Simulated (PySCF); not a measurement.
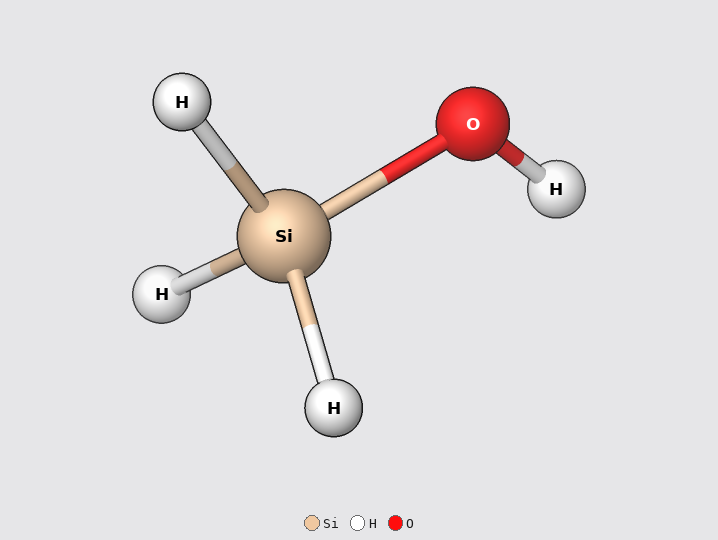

Ball-and-stick drawing of a structure.

The geometry was computed by an optimisation with PBE0-D4/def2-TZVP. No frequency run is at hand to confirm it as a minimum.

**What is the molecular formula?**

H4OSi, 6 atoms: 4 hydrogen, 1 oxygen and 1 silicon.

**How many atoms are distinct by symmetry?**

5: 1 Si, 2 H, 1 H, 1 O, 1 H.

Time and hardware: the PBE0-D4/def2-TZVP relaxation behind this (6 atoms in its input) took 7.5 s of wall time on 4 threads of Arm Neoverse V1. The host was shared, so the time is rough.
